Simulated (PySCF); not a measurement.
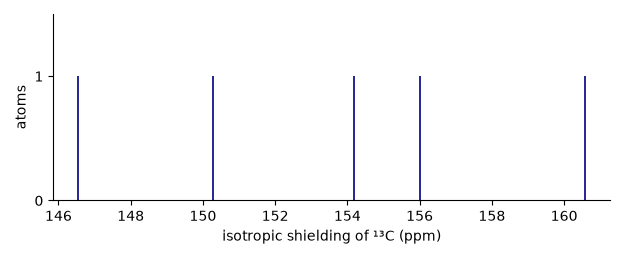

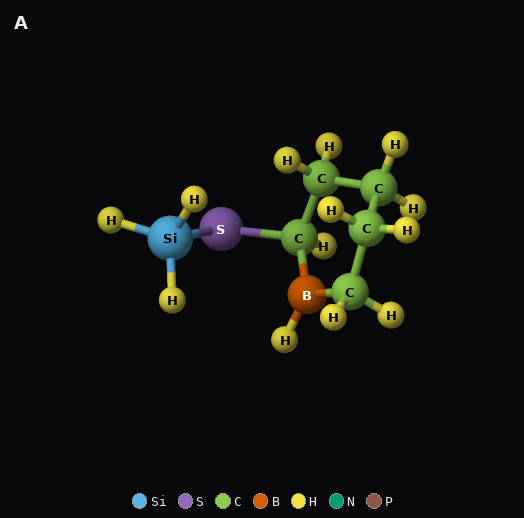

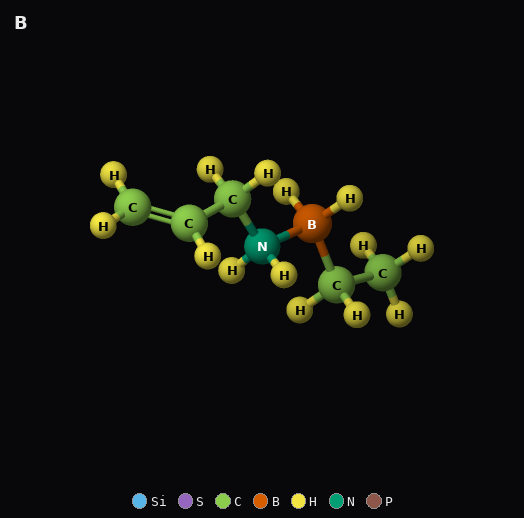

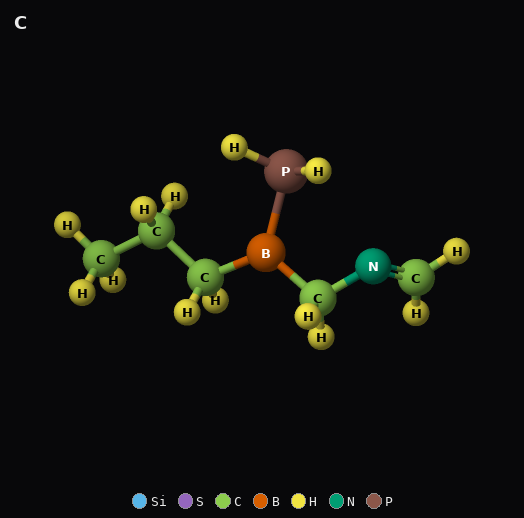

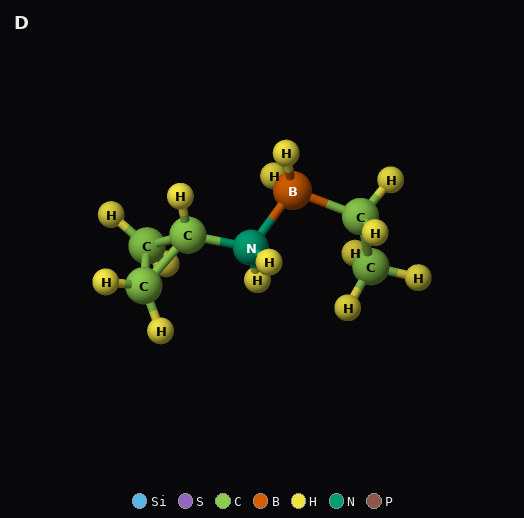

The sticks are computed shieldings of one of the molecules, for one fixed geometry (GFN2-xTB) with near-equal lines merged to their mean. Low shielding means a high chemical shift. Method: GIAO PBE0/pcSseg-1 NMR shielding, non-relativistic, gas phase (PySCF 2.14.0).

Match the spectrum to a structure.

Answer. A, `[SiH3]S[C@@H]1BCCCC1`. Its 5 C atoms give lines at 146.6, 150.3, 154.2, 156.0, 160.6 ppm.

The geometry is semi-empirical. Around B, P, Si such bond lengths and angles can be off by a tenth of an ångström or more and by several degrees, and values that hang on the shape move with them.

Run times: 4 timed runs behind this (PBE0/pcSseg-1 NMR shielding; inputs of 21 atoms) needed 54 to 79 s of wall time each, on one thread of Arm Neoverse N1. The hosts were shared, so the times are rough.
